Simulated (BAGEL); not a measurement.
# SiH3Cl (SiClH3) at HF/6-31G(d) (density fitting with qzvpp-jkfit, spherical functions)

Aim: the energy change on altering one bond length of SiH3Cl (SiClH3) at HF/6-31G* (density fitting with qzvpp-jkfit, spherical functions), from 2 runs. 

The calculation is run with BAGEL 1.2.2.

1 further run of the same task is left out (it didn't finish).

### Step 1. The structure to begin with

SiH3Cl has 5 atoms, charge 0, and is taken as a singlet. SMILES: `[H][Si]([H])([H])Cl`. Geometry: relaxed at GFN2-xTB.

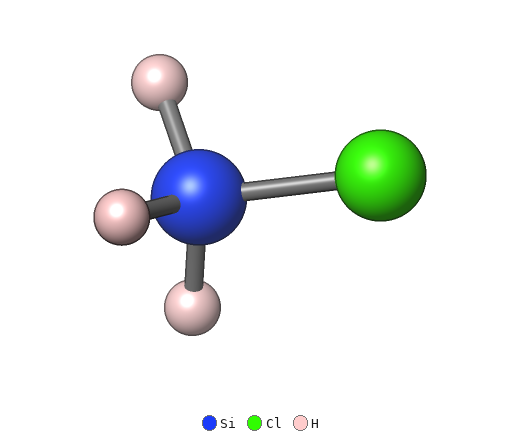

The structure, seen from a chosen angle (silicon blue, chlorine green, hydrogen pink).

### Step 2. The energy at HF/6-31G(d) (density fitting with qzvpp-jkfit, spherical functions)

The input, job.json:

```json
{ "bagel" : [

{
  "title" : "molecule",
  "basis" : "6-31gs.json",
  "df_basis" : "qzvpp-jkfit",
  "angstrom" : "true",
  "geometry" : [
    { "atom" : "Si", "xyz" : [       0.000290,       0.001940,      -0.129410 ] },
    { "atom" : "Cl", "xyz" : [       0.010690,      -0.020840,       1.880630 ] },
    { "atom" : "H", "xyz" : [       1.382330,       0.011210,      -0.594910 ] },
    { "atom" : "H", "xyz" : [      -0.700750,       1.203700,      -0.566480 ] },
    { "atom" : "H", "xyz" : [      -0.692550,      -1.196020,      -0.589840 ] }
  ]
},

{ "title" : "hf" },

{ "title" : "print", "file" : "orbitals.molden", "orbitals" : "true" }

]}
```

The basis set 6-31G* is read from a file made from the Basis Set Exchange's data (not shown).

The run is started by

```console
$ BAGEL_NUM_THREADS=1 BAGEL job.json > job.out
```

The log of the run:

```text
* using 1 threads per process

  ===============================================================
  ===============================================================

  *** Geometry ***

  { "atom" : "Si", "xyz" : [      0.000548,      0.003666,     -0.244549 ] },
  { "atom" : "Cl", "xyz" : [      0.020201,     -0.039382,      3.553876 ] },
  { "atom" : "H", "xyz" : [      2.612225,      0.021184,     -1.124217 ] },
  { "atom" : "H", "xyz" : [     -1.324226,      2.274663,     -1.070492 ] },
  { "atom" : "H", "xyz" : [     -1.308730,     -2.260150,     -1.114636 ] },

  Number of auxiliary basis functions:      310

  Since a DF basis is specified, we compute 2- and 3-index integrals:
    o Being stored without compression. Storage requirement is 0.004 GB

  Number of basis functions:       42
  Number of electrons      :       34

    * METHOD: MOLECULE                             0.06

  *** RHF ***

  === Nuclear Repulsion ===
    88.0988482975

      * DIIS with orbital gradients will be used.

  === RHF iteration (6-31gs.json) ===
      0       -750.13765258          0.01223824           0.01
      1       -750.17518906          0.00394493           0.01
      2       -750.17898019          0.00111632           0.01
      3       -750.17932732          0.00010463           0.01
      4       -750.17933086          0.00001722           0.01
      5       -750.17933097          0.00000372           0.01
      6       -750.17933098          0.00000104           0.01
      7       -750.17933098          0.00000023           0.01
      8       -750.17933098          0.00000005           0.01
      9       -750.17933098          0.00000001           0.01
     10       -750.17933098          0.00000000           0.01
    * SCF iteration converged.

    * Permanent dipole moment:
           (    0.001167,    -0.009286,     0.709108) a.u.

    * METHOD: HF                                   0.15

    * METHOD: PRINT                                0.00

  ===============================================================
```

It took 0.34 s on 1 thread of Arm Neoverse V2, shared host.

### Step 3. The distorted shape at the same level

The input, input.json:

```json
{ "bagel": [

{
  "title": "molecule",
  "basis": "6-31gs.json",
  "df_basis": "qzvpp-jkfit",
  "angstrom": true,
  "geometry": [
    { "atom": "Si", "xyz": [       0.104197,       0.181602,      -0.060358 ] },
    { "atom": "Cl", "xyz": [       0.114597,       0.158822,       1.949682 ] },
    { "atom": "H", "xyz": [       1.486237,       0.190872,      -0.525858 ] },
    { "atom": "H", "xyz": [      -0.596843,       1.383362,      -0.497428 ] },
    { "atom": "H", "xyz": [      -0.692550,      -1.196020,      -0.589840 ] }
  ]
},

{ "title": "hf" },

{ "title": "print", "file": "orbitals.molden", "orbitals": true }

]}
```

The basis set 6-31G* is read from a file made from the Basis Set Exchange's data (not shown).

The run is started by

```console
$ BAGEL_NUM_THREADS=1 BAGEL input.json > input.out
```

The log of the run:

```text
* using 1 threads per process

  ===============================================================
  ===============================================================

  *** Geometry ***

  { "atom" : "Si", "xyz" : [      0.196904,      0.343178,     -0.114060 ] },
  { "atom" : "Cl", "xyz" : [      0.216557,      0.300130,      3.684365 ] },
  { "atom" : "H", "xyz" : [      2.808581,      0.360696,     -0.993728 ] },
  { "atom" : "H", "xyz" : [     -1.127870,      2.614175,     -0.940003 ] },
  { "atom" : "H", "xyz" : [     -1.308730,     -2.260150,     -1.114636 ] },

  Number of auxiliary basis functions:      310

  Since a DF basis is specified, we compute 2- and 3-index integrals:
    o Being stored without compression. Storage requirement is 0.004 GB

  Number of basis functions:       42
  Number of electrons      :       34

    * METHOD: MOLECULE                             0.06

  *** RHF ***

  === Nuclear Repulsion ===
    87.2297128886

      * DIIS with orbital gradients will be used.

  === RHF iteration (6-31gs.json) ===
      0       -750.12491669          0.01211232           0.01
      1       -750.16250568          0.00404218           0.01
      2       -750.16648049          0.00110319           0.01
      3       -750.16682909          0.00010225           0.01
      4       -750.16683265          0.00001974           0.01
      5       -750.16683281          0.00000414           0.01
      6       -750.16683281          0.00000110           0.01
      7       -750.16683282          0.00000025           0.01
      8       -750.16683282          0.00000006           0.01
      9       -750.16683282          0.00000002           0.01
     10       -750.16683282          0.00000000           0.01
    * SCF iteration converged.

    * Permanent dipole moment:
           (   -0.076120,    -0.142616,     0.636119) a.u.

    * METHOD: HF                                   0.15

    * METHOD: PRINT                                0.00

  ===============================================================
```

Wall time 0.34 s (1 thread of Arm Neoverse V2, shared host).

### Step 4. Summary of results

At HF/6-31G* (density fitting with qzvpp-jkfit, spherical functions):

| quantity | value |
| --- | --- |
| first shape: total energy | -750.17933 Eh |
| first shape: dipole moment | 1.80 D |
| first shape: HOMO energy | -12.28 eV |
| first shape: LUMO energy | 3.21 eV |
| first shape: HOMO–LUMO gap | 15.50 eV |
| distorted shape: total energy | -750.16683 Eh |
| distorted shape: dipole moment | 1.67 D |
| distorted shape: HOMO energy | -12.01 eV |
| distorted shape: LUMO energy | 3.16 eV |
| distorted shape: HOMO–LUMO gap | 15.17 eV |
| energy change with the Si1–H5 bond stretched from 1.458 to 1.677 Å | 0.340 eV |

What this shows: With the Si1–H5 bond stretched from 1.458 to 1.677 Å the energy rises by 0.34 eV (7.8 kcal/mol). The first shape isn't relaxed at this level, so the change isn't measured from a minimum.
